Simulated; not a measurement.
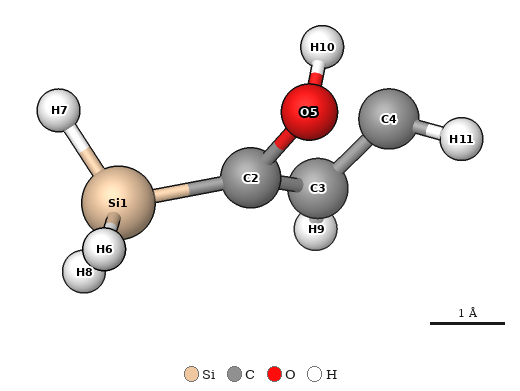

*The starting structure (ball-and-stick view, seen at a tilt; atoms are numbered from 1 in the order of the input).*

**Molecular dynamics, with input and output: C3H6OSi (part 1 of 3)**

C3H6OSi, computed with RKS B3LYP-D4/def2-SVP.

It belongs to a series of runs on one base structure; here: dynamics from the highest image of the converged band. Figures and captions count atoms from 1; the log counts them from 0 in places.

Log
```
Engine: dft, x86_64-unknown-linux-gnu
Functional definition: B3LYP
  parameter a0 = 0.2
  parameter ax = 0.72
  parameter ac = 0.81
  exchange = (1 - a0 - ax)*slater_x + ax*b88_x + a0*exact_x
  correlation = (1 - ac)*vwn_rpa_c + ac*lyp_c
1149 factors; integrals over basis functions are off by at most 3.3e-4 eV
mean field evaluation 1: about -13117.9183 eV, gradient 4.0e1 eV
mean field evaluation 2: about -13116.1947 eV, gradient 4.8e1 eV
mean field evaluation 4: about -13122.2550 eV, gradient 5.1e0 eV
mean field evaluation 8: about -13122.3337 eV, gradient 8.0e-2 eV
mean field evaluation 16: about -13122.3337 eV, gradient 2.1e-5 eV
mean field -13122.33368283 eV, -482.2368682067 hartree, gradient 2.1e-5 eV, S^2 0.000000; 0 other end points of the search recorded, 0 dependent functions left out
the calculation of the forces begins
reference -13122.33394490 eV, -482.2368778377 hartree; 23, 23 occupied and 81, 81 virtual orbitals, 1149 factors
md step     0: t =     0.00 fs  T =   100.0 K  F+E_penalty+E_count = -13122.70537312 eV  E_kin = 0.116334 eV  conserved = -13122.58903912 eV  (27 SCF iters)
these checks for a lower state are left out or cut short: starts, cluster_reference, orbital_swaps, neighbouring_geometries, increment
1149 factors; integrals over basis functions are off by at most 3.3e-4 eV
mean field -13122.33136432 eV, -482.2367830032 hartree, gradient 1.6e-5 eV, S^2 0.000000; 0 other end points of the search recorded, 0 dependent functions left out
the calculation of the forces begins
reference -13122.33162649 eV, -482.2367926378 hartree; 23, 23 occupied and 81, 81 virtual orbitals, 1149 factors
md step     1: t =     0.50 fs  T =    98.0 K  F+E_penalty+E_count = -13122.70297382 eV  E_kin = 0.113983 eV  conserved = -13122.58899061 eV  (25 SCF iters)
[... from here on the SCF iterations and repeated set-up lines of each step are left out, up to the last step ...]
md step     2: t =     1.00 fs  T =    92.4 K  F+E_penalty+E_count = -13122.69642184 eV  E_kin = 0.107539 eV  conserved = -13122.58888276 eV  (25 SCF iters)
md step     3: t =     1.50 fs  T =    84.8 K  F+E_penalty+E_count = -13122.68737750 eV  E_kin = 0.098624 eV  conserved = -13122.58875317 eV  (25 SCF iters)
md step     4: t =     2.00 fs  T =    76.7 K  F+E_penalty+E_count = -13122.67786412 eV  E_kin = 0.089225 eV  conserved = -13122.58863891 eV  (25 SCF iters)
md step     5: t =     2.50 fs  T =    69.7 K  F+E_penalty+E_count = -13122.66967928 eV  E_kin = 0.081111 eV  conserved = -13122.58856820 eV  (25 SCF iters)
md step     6: t =     3.00 fs  T =    64.8 K  F+E_penalty+E_count = -13122.66394040 eV  E_kin = 0.075385 eV  conserved = -13122.58855584 eV  (25 SCF iters)
md step     7: t =     3.50 fs  T =    62.1 K  F+E_penalty+E_count = -13122.66084504 eV  E_kin = 0.072244 eV  conserved = -13122.58860142 eV  (26 SCF iters)
md step     8: t =     4.00 fs  T =    61.0 K  F+E_penalty+E_count = -13122.65967758 eV  E_kin = 0.070988 eV  conserved = -13122.58868965 eV  (26 SCF iters)
md step     9: t =     4.50 fs  T =    60.4 K  F+E_penalty+E_count = -13122.65905819 eV  E_kin = 0.070266 eV  conserved = -13122.58879242 eV  (26 SCF iters)
md step    10: t =     5.00 fs  T =    58.9 K  F+E_penalty+E_count = -13122.65739532 eV  E_kin = 0.068521 eV  conserved = -13122.58887388 eV  (26 SCF iters)
md step    11: t =     5.50 fs  T =    55.5 K  F+E_penalty+E_count = -13122.65345452 eV  E_kin = 0.064555 eV  conserved = -13122.58889951 eV  (26 SCF iters)
md step    12: t =     6.00 fs  T =    49.9 K  F+E_penalty+E_count = -13122.64689250 eV  E_kin = 0.058043 eV  conserved = -13122.58884939 eV  (26 SCF iters)
md step    13: t =     6.50 fs  T =    42.8 K  F+E_penalty+E_count = -13122.63854925 eV  E_kin = 0.049818 eV  conserved = -13122.58873149 eV  (26 SCF iters)
md step    14: t =     7.00 fs  T =    35.9 K  F+E_penalty+E_count = -13122.63030178 eV  E_kin = 0.041716 eV  conserved = -13122.58858609 eV  (26 SCF iters)
md step    15: t =     7.50 fs  T =    30.9 K  F+E_penalty+E_count = -13122.62442750 eV  E_kin = 0.035955 eV  conserved = -13122.58847279 eV  (26 SCF iters)
md step    16: t =     8.00 fs  T =    29.4 K  F+E_penalty+E_count = -13122.62268719 eV  E_kin = 0.034246 eV  conserved = -13122.58844154 eV  (26 SCF iters)
md step    17: t =     8.50 fs  T =    31.9 K  F+E_penalty+E_count = -13122.62556622 eV  E_kin = 0.037062 eV  conserved = -13122.58850427 eV  (26 SCF iters)
md step    18: t =     9.00 fs  T =    37.4 K  F+E_penalty+E_count = -13122.63209481 eV  E_kin = 0.043467 eV  conserved = -13122.58862805 eV  (27 SCF iters)
md step    19: t =     9.50 fs  T =    44.4 K  F+E_penalty+E_count = -13122.64035182 eV  E_kin = 0.051599 eV  conserved = -13122.58875285 eV  (27 SCF iters)
md step    20: t =    10.00 fs  T =    51.2 K  F+E_penalty+E_count = -13122.64837115 eV  E_kin = 0.059546 eV  conserved = -13122.58882543 eV  (28 SCF iters)
md step    21: t =    10.50 fs  T =    56.9 K  F+E_penalty+E_count = -13122.65497507 eV  E_kin = 0.066155 eV  conserved = -13122.58881979 eV  (33 SCF iters)
md step    22: t =    11.00 fs  T =    61.4 K  F+E_penalty+E_count = -13122.66019779 eV  E_kin = 0.071456 eV  conserved = -13122.58874130 eV  (33 SCF iters)
md step    23: t =    11.50 fs  T =    65.9 K  F+E_penalty+E_count = -13122.66522438 eV  E_kin = 0.076608 eV  conserved = -13122.58861659 eV  (33 SCF iters)
md step    24: t =    12.00 fs  T =    71.8 K  F+E_penalty+E_count = -13122.67198735 eV  E_kin = 0.083508 eV  conserved = -13122.58847924 eV  (33 SCF iters)
md step    25: t =    12.50 fs  T =    81.0 K  F+E_penalty+E_count = -13122.68263989 eV  E_kin = 0.094282 eV  conserved = -13122.58835763 eV  (32 SCF iters)
md step    26: t =    13.00 fs  T =    95.3 K  F+E_penalty+E_count = -13122.69910100 eV  E_kin = 0.110835 eV  conserved = -13122.58826561 eV  (32 SCF iters)
md step    27: t =    13.50 fs  T =   115.7 K  F+E_penalty+E_count = -13122.72281452 eV  E_kin = 0.134615 eV  conserved = -13122.58819919 eV  (32 SCF iters)
md step    28: t =    14.00 fs  T =   143.2 K  F+E_penalty+E_count = -13122.75478563 eV  E_kin = 0.166643 eV  conserved = -13122.58814247 eV  (32 SCF iters)
md step    29: t =    14.50 fs  T =   178.6 K  F+E_penalty+E_count = -13122.79584499 eV  E_kin = 0.207769 eV  conserved = -13122.58807557 eV  (32 SCF iters)
md step    30: t =    15.00 fs  T =   222.7 K  F+E_penalty+E_count = -13122.84703195 eV  E_kin = 0.259055 eV  conserved = -13122.58797713 eV  (32 SCF iters)
md step    31: t =    15.50 fs  T =   277.0 K  F+E_penalty+E_count = -13122.91004397 eV  E_kin = 0.322224 eV  conserved = -13122.58781997 eV  (31 SCF iters, 3 dispersion substeps)
md step    32: t =    16.00 fs  T =   343.9 K  F+E_penalty+E_count = -13122.98762683 eV  E_kin = 0.400028 eV  conserved = -13122.58759925 eV  (32 SCF iters, 3 dispersion substeps)
md step    33: t =    16.50 fs  T =   426.6 K  F+E_penalty+E_count = -13123.08368522 eV  E_kin = 0.496310 eV  conserved = -13122.58737511 eV  (31 SCF iters, 3 dispersion substeps)
md step    34: t =    17.00 fs  T =   528.9 K  F+E_penalty+E_count = -13123.20254088 eV  E_kin = 0.615266 eV  conserved = -13122.58727494 eV  (31 SCF iters, 3 dispersion substeps)
md step    35: t =    17.50 fs  T =   653.0 K  F+E_penalty+E_count = -13123.34717164 eV  E_kin = 0.759717 eV  conserved = -13122.58745459 eV  (31 SCF iters, 3 dispersion substeps)
md step    36: t =    18.00 fs  T =   798.6 K  F+E_penalty+E_count = -13123.51697568 eV  E_kin = 0.928997 eV  conserved = -13122.58797899 eV  (32 SCF iters, 3 dispersion substeps)
md step    37: t =    18.50 fs  T =   961.1 K  F+E_penalty+E_count = -13123.70671923 eV  E_kin = 1.118039 eV  conserved = -13122.58867994 eV  (31 SCF iters, 3 dispersion substeps)
md step    38: t =    19.00 fs  T =  1134.2 K  F+E_penalty+E_count = -13123.90861099 eV  E_kin = 1.319440 eV  conserved = -13122.58917061 eV  (28 SCF iters, 3 dispersion substeps)
md step    39: t =    19.50 fs  T =  1313.3 K  F+E_penalty+E_count = -13124.11702416 eV  E_kin = 1.527798 eV  conserved = -13122.58922580 eV  (31 SCF iters, 3 dispersion substeps)
md step    40: t =    20.00 fs  T =  1497.0 K  F+E_penalty+E_count = -13124.33084410 eV  E_kin = 1.741562 eV  conserved = -13122.58928257 eV  (31 SCF iters, 3 dispersion substeps)
md step    41: t =    20.50 fs  T =  1682.7 K  F+E_penalty+E_count = -13124.54776859 eV  E_kin = 1.957547 eV  conserved = -13122.59022159 eV  (31 SCF iters, 3 dispersion substeps)
md step    42: t =    21.00 fs  T =  1858.1 K  F+E_penalty+E_count = -13124.75390956 eV  E_kin = 2.161603 eV  conserved = -13122.59230689 eV  (30 SCF iters, 3 dispersion substeps)
md step    43: t =    21.50 fs  T =  2000.4 K  F+E_penalty+E_count = -13124.92172046 eV  E_kin = 2.327117 eV  conserved = -13122.59460308 eV  (31 SCF iters, 3 dispersion substeps)
md step    44: t =    22.00 fs  T =  2085.7 K  F+E_penalty+E_count = -13125.02228751 eV  E_kin = 2.426360 eV  conserved = -13122.59592715 eV  (31 SCF iters, 3 dispersion substeps)
md step    45: t =    22.50 fs  T =  2101.3 K  F+E_penalty+E_count = -13125.04043855 eV  E_kin = 2.444584 eV  conserved = -13122.59585430 eV  (31 SCF iters, 3 dispersion substeps)
md step    46: t =    23.00 fs  T =  2050.2 K  F+E_penalty+E_count = -13124.97982769 eV  E_kin = 2.385037 eV  conserved = -13122.59479106 eV  (31 SCF iters, 3 dispersion substeps)
md step    47: t =    23.50 fs  T =  1946.1 K  F+E_penalty+E_count = -13124.85737990 eV  E_kin = 2.264025 eV  conserved = -13122.59335475 eV  (32 SCF iters, 3 dispersion substeps)
md step    48: t =    24.00 fs  T =  1807.5 K  F+E_penalty+E_count = -13124.69470452 eV  E_kin = 2.102704 eV  conserved = -13122.59200068 eV  (31 SCF iters, 3 dispersion substeps)
md step    49: t =    24.50 fs  T =  1651.2 K  F+E_penalty+E_count = -13124.51188672 eV  E_kin = 1.920964 eV  conserved = -13122.59092296 eV  (31 SCF iters, 3 dispersion substeps)
md step    50: t =    25.00 fs  T =  1491.1 K  F+E_penalty+E_count = -13124.32484266 eV  E_kin = 1.734694 eV  conserved = -13122.59014852 eV  (31 SCF iters, 3 dispersion substeps)
md step    51: t =    25.50 fs  T =  1336.8 K  F+E_penalty+E_count = -13124.14478623 eV  E_kin = 1.555154 eV  conserved = -13122.58963230 eV  (31 SCF iters, 3 dispersion substeps)
md step    52: t =    26.00 fs  T =  1194.3 K  F+E_penalty+E_count = -13123.97859162 eV  E_kin = 1.389348 eV  conserved = -13122.58924373 eV  (31 SCF iters, 3 dispersion substeps)
md step    53: t =    26.50 fs  T =  1067.8 K  F+E_penalty+E_count = -13123.83108088 eV  E_kin = 1.242217 eV  conserved = -13122.58886340 eV  (32 SCF iters, 3 dispersion substeps)
md step    54: t =    27.00 fs  T =   961.8 K  F+E_penalty+E_count = -13123.70745082 eV  E_kin = 1.118955 eV  conserved = -13122.58849630 eV  (32 SCF iters, 3 dispersion substeps)
md step    55: t =    27.50 fs  T =   881.1 K  F+E_penalty+E_count = -13123.61317474 eV  E_kin = 1.024986 eV  conserved = -13122.58818879 eV  (32 SCF iters, 3 dispersion substeps)
md step    56: t =    28.00 fs  T =   829.5 K  F+E_penalty+E_count = -13123.55295816 eV  E_kin = 0.964961 eV  conserved = -13122.58799686 eV  (28 SCF iters, 3 dispersion substeps)
md step    57: t =    28.50 fs  T =   809.6 K  F+E_penalty+E_count = -13123.52976508 eV  E_kin = 0.941798 eV  conserved = -13122.58796713 eV  (32 SCF iters, 3 dispersion substeps)
md step    58: t =    29.00 fs  T =   821.8 K  F+E_penalty+E_count = -13123.54415606 eV  E_kin = 0.956057 eV  conserved = -13122.58809929 eV  (31 SCF iters, 3 dispersion substeps)
md step    59: t =    29.50 fs  T =   864.9 K  F+E_penalty+E_count = -13123.59459574 eV  E_kin = 1.006224 eV  conserved = -13122.58837203 eV  (32 SCF iters, 3 dispersion substeps)
md step    60: t =    30.00 fs  T =   936.0 K  F+E_penalty+E_count = -13123.67774375 eV  E_kin = 1.088842 eV  conserved = -13122.58890153 eV  (32 SCF iters, 3 dispersion substeps)
md step    61: t =    30.50 fs  T =  1028.4 K  F+E_penalty+E_count = -13123.78615299 eV  E_kin = 1.196328 eV  conserved = -13122.58982457 eV  (30 SCF iters, 3 dispersion substeps)
md step    62: t =    31.00 fs  T =  1130.3 K  F+E_penalty+E_count = -13123.90625374 eV  E_kin = 1.314932 eV  conserved = -13122.59132182 eV  (30 SCF iters, 3 dispersion substeps)
md step    63: t =    31.50 fs  T =  1223.2 K  F+E_penalty+E_count = -13124.01663854 eV  E_kin = 1.422963 eV  conserved = -13122.59367548 eV  (30 SCF iters, 3 dispersion substeps)
md step    64: t =    32.00 fs  T =  1279.3 K  F+E_penalty+E_count = -13124.08518595 eV  E_kin = 1.488247 eV  conserved = -13122.59693930 eV  (30 SCF iters, 3 dispersion substeps)
md step    65: t =    32.50 fs  T =  1263.9 K  F+E_penalty+E_count = -13124.07045723 eV  E_kin = 1.470301 eV  conserved = -13122.60015625 eV  (30 SCF iters, 3 dispersion substeps)
md step    66: t =    33.00 fs  T =  1150.7 K  F+E_penalty+E_count = -13123.93903517 eV  E_kin = 1.338657 eV  conserved = -13122.60037796 eV  (31 SCF iters, 3 dispersion substeps)
md step    67: t =    33.50 fs  T =   959.2 K  F+E_penalty+E_count = -13123.70967376 eV  E_kin = 1.115876 eV  conserved = -13122.59379798 eV  (30 SCF iters, 3 dispersion substeps)
md step    68: t =    34.00 fs  T =   789.0 K  F+E_penalty+E_count = -13123.50013561 eV  E_kin = 0.917866 eV  conserved = -13122.58226971 eV  (31 SCF iters, 3 dispersion substeps)
md step    69: t =    34.50 fs  T =   780.6 K  F+E_penalty+E_count = -13123.48559472 eV  E_kin = 0.908072 eV  conserved = -13122.57752251 eV  (30 SCF iters, 3 dispersion substeps)
md step    70: t =    35.00 fs  T =   985.7 K  F+E_penalty+E_count = -13123.73314423 eV  E_kin = 1.146724 eV  conserved = -13122.58642052 eV  (29 SCF iters, 3 dispersion substeps)
md step    71: t =    35.50 fs  T =  1302.0 K  F+E_penalty+E_count = -13124.11349828 eV  E_kin = 1.514611 eV  conserved = -13122.59888683 eV  (29 SCF iters, 3 dispersion substeps)
md step    72: t =    36.00 fs  T =  1573.9 K  F+E_penalty+E_count = -13124.43524279 eV  E_kin = 1.830994 eV  conserved = -13122.60424914 eV  (30 SCF iters, 3 dispersion substeps)
md step    73: t =    36.50 fs  T =  1715.8 K  F+E_penalty+E_count = -13124.59871642 eV  E_kin = 1.996113 eV  conserved = -13122.60260325 eV  (30 SCF iters, 3 dispersion substeps)
md step    74: t =    37.00 fs  T =  1728.0 K  F+E_penalty+E_count = -13124.60860255 eV  E_kin = 2.010249 eV  conserved = -13122.59835388 eV  (30 SCF iters, 3 dispersion substeps)
md step    75: t =    37.50 fs  T =  1651.7 K  F+E_penalty+E_count = -13124.51582069 eV  E_kin = 1.921445 eV  conserved = -13122.59437560 eV  (27 SCF iters, 3 dispersion substeps)
md step    76: t =    38.00 fs  T =  1531.9 K  F+E_penalty+E_count = -13124.37363709 eV  E_kin = 1.782087 eV  conserved = -13122.59154994 eV  (29 SCF iters, 3 dispersion substeps)
md step    77: t =    38.50 fs  T =  1402.9 K  F+E_penalty+E_count = -13124.22191192 eV  E_kin = 1.632075 eV  conserved = -13122.58983667 eV  (29 SCF iters, 3 dispersion substeps)
md step    78: t =    39.00 fs  T =  1286.8 K  F+E_penalty+E_count = -13124.08596747 eV  E_kin = 1.496969 eV  conserved = -13122.58899834 eV  (29 SCF iters, 3 dispersion substeps)
md step    79: t =    39.50 fs  T =  1193.4 K  F+E_penalty+E_count = -13123.97707056 eV  E_kin = 1.388367 eV  conserved = -13122.58870399 eV  (29 SCF iters, 3 dispersion substeps)
md step    80: t =    40.00 fs  T =  1124.3 K  F+E_penalty+E_count = -13123.89654015 eV  E_kin = 1.307933 eV  conserved = -13122.58860730 eV  (29 SCF iters, 3 dispersion substeps)
md step    81: t =    40.50 fs  T =  1080.0 K  F+E_penalty+E_count = -13123.84500399 eV  E_kin = 1.256357 eV  conserved = -13122.58864726 eV  (29 SCF iters, 3 dispersion substeps)
md step    82: t =    41.00 fs  T =  1060.2 K  F+E_penalty+E_count = -13123.82210083 eV  E_kin = 1.233363 eV  conserved = -13122.58873825 eV  (30 SCF iters, 3 dispersion substeps)
md step    83: t =    41.50 fs  T =  1063.8 K  F+E_penalty+E_count = -13123.82641533 eV  E_kin = 1.237589 eV  conserved = -13122.58882660 eV  (30 SCF iters, 3 dispersion substeps)
md step    84: t =    42.00 fs  T =  1089.6 K  F+E_penalty+E_count = -13123.85653045 eV  E_kin = 1.267623 eV  conserved = -13122.58890701 eV  (30 SCF iters, 3 dispersion substeps)
md step    85: t =    42.50 fs  T =  1136.6 K  F+E_penalty+E_count = -13123.91123520 eV  E_kin = 1.322231 eV  conserved = -13122.58900404 eV  (31 SCF iters, 3 dispersion substeps)
md step    86: t =    43.00 fs  T =  1203.3 K  F+E_penalty+E_count = -13123.98903307 eV  E_kin = 1.399867 eV  conserved = -13122.58916642 eV  (30 SCF iters, 3 dispersion substeps)
md step    87: t =    43.50 fs  T =  1287.4 K  F+E_penalty+E_count = -13124.08711050 eV  E_kin = 1.497662 eV  conserved = -13122.58944898 eV  (30 SCF iters, 3 dispersion substeps)
md step    88: t =    44.00 fs  T =  1385.3 K  F+E_penalty+E_count = -13124.20140008 eV  E_kin = 1.611548 eV  conserved = -13122.58985243 eV  (31 SCF iters, 3 dispersion substeps)
md step    89: t =    44.50 fs  T =  1494.0 K  F+E_penalty+E_count = -13124.32865588 eV  E_kin = 1.738087 eV  conserved = -13122.59056840 eV  (31 SCF iters, 3 dispersion substeps)
md step    90: t =    45.00 fs  T =  1605.8 K  F+E_penalty+E_count = -13124.46000914 eV  E_kin = 1.868125 eV  conserved = -13122.59188402 eV  (29 SCF iters, 3 dispersion substeps)
md step    91: t =    45.50 fs  T =  1703.7 K  F+E_penalty+E_count = -13124.57595128 eV  E_kin = 1.981944 eV  conserved = -13122.59400708 eV  (30 SCF iters, 3 dispersion substeps)
md step    92: t =    46.00 fs  T =  1761.7 K  F+E_penalty+E_count = -13124.64652301 eV  E_kin = 2.049472 eV  conserved = -13122.59705106 eV  (30 SCF iters, 3 dispersion substeps)
md step    93: t =    46.50 fs  T =  1745.5 K  F+E_penalty+E_count = -13124.63109884 eV  E_kin = 2.030578 eV  conserved = -13122.60052035 eV  (30 SCF iters, 3 dispersion substeps)
md step    94: t =    47.00 fs  T =  1620.4 K  F+E_penalty+E_count = -13124.48754118 eV  E_kin = 1.885072 eV  conserved = -13122.60246896 eV  (28 SCF iters, 3 dispersion substeps)
md step    95: t =    47.50 fs  T =  1377.9 K  F+E_penalty+E_count = -13124.20240151 eV  E_kin = 1.603022 eV  conserved = -13122.59937993 eV  (29 SCF iters, 3 dispersion substeps)
md step    96: t =    48.00 fs  T =  1074.1 K  F+E_penalty+E_count = -13123.83914050 eV  E_kin = 1.249546 eV  conserved = -13122.58959466 eV  (30 SCF iters, 3 dispersion substeps)
md step    97: t =    48.50 fs  T =   835.9 K  F+E_penalty+E_count = -13123.55191425 eV  E_kin = 0.972492 eV  conserved = -13122.57942240 eV  (30 SCF iters, 3 dispersion substeps)
md step    98: t =    49.00 fs  T =   782.5 K  F+E_penalty+E_count = -13123.48965669 eV  E_kin = 0.910359 eV  conserved = -13122.57929765 eV  (29 SCF iters, 3 dispersion substeps)
md step    99: t =    49.50 fs  T =   916.5 K  F+E_penalty+E_count = -13123.65486359 eV  E_kin = 1.066248 eV  conserved = -13122.58861596 eV  (31 SCF iters, 3 dispersion substeps)
md step   100: t =    50.00 fs  T =  1128.5 K  F+E_penalty+E_count = -13123.90995002 eV  E_kin = 1.312839 eV  conserved = -13122.59711057 eV  (29 SCF iters, 3 dispersion substeps)
md step   101: t =    50.50 fs  T =  1304.1 K  F+E_penalty+E_count = -13124.11664179 eV  E_kin = 1.517061 eV  conserved = -13122.59958081 eV  (29 SCF iters, 3 dispersion substeps)
md step   102: t =    51.00 fs  T =  1393.6 K  F+E_penalty+E_count = -13124.21904554 eV  E_kin = 1.621186 eV  conserved = -13122.59785918 eV  (30 SCF iters, 3 dispersion substeps)
md step   103: t =    51.50 fs  T =  1403.2 K  F+E_penalty+E_count = -13124.22739697 eV  E_kin = 1.632426 eV  conserved = -13122.59497130 eV  (29 SCF iters, 3 dispersion substeps)
md step   104: t =    52.00 fs  T =  1361.1 K  F+E_penalty+E_count = -13124.17593102 eV  E_kin = 1.583459 eV  conserved = -13122.59247224 eV  (30 SCF iters, 3 dispersion substeps)
md step   105: t =    52.50 fs  T =  1295.5 K  F+E_penalty+E_count = -13124.09782186 eV  E_kin = 1.507094 eV  conserved = -13122.59072782 eV  (29 SCF iters, 3 dispersion substeps)
md step   106: t =    53.00 fs  T =  1227.4 K  F+E_penalty+E_count = -13124.01752208 eV  E_kin = 1.427888 eV  conserved = -13122.58963406 eV  (30 SCF iters, 3 dispersion substeps)
md step   107: t =    53.50 fs  T =  1170.7 K  F+E_penalty+E_count = -13123.95091198 eV  E_kin = 1.361904 eV  conserved = -13122.58900774 eV  (30 SCF iters, 3 dispersion substeps)
md step   108: t =    54.00 fs  T =  1133.3 K  F+E_penalty+E_count = -13123.90714890 eV  E_kin = 1.318456 eV  conserved = -13122.58869279 eV  (31 SCF iters, 3 dispersion substeps)
md step   109: t =    54.50 fs  T =  1119.2 K  F+E_penalty+E_count = -13123.89054676 eV  E_kin = 1.301991 eV  conserved = -13122.58855620 eV  (31 SCF iters, 3 dispersion substeps)
md step   110: t =    55.00 fs  T =  1129.7 K  F+E_penalty+E_count = -13123.90275555 eV  E_kin = 1.314240 eV  conserved = -13122.58851522 eV  (31 SCF iters, 3 dispersion substeps)
```

Run time: the B3LYP-D4/def2-SVP dynamics run behind this (11 atoms in its input) took 5.1 min of wall time on 2 threads of AMD EPYC 9R14 (Zen 4), with a peak memory of 0.23 GiB. The command was `dft run input.yaml --threads 2 --pin off --max-ram 3072MiB --backend cpu --events-out ev --progress --plain --runs-dir out`. The host was shared, so the time is rough. The program was a development build.
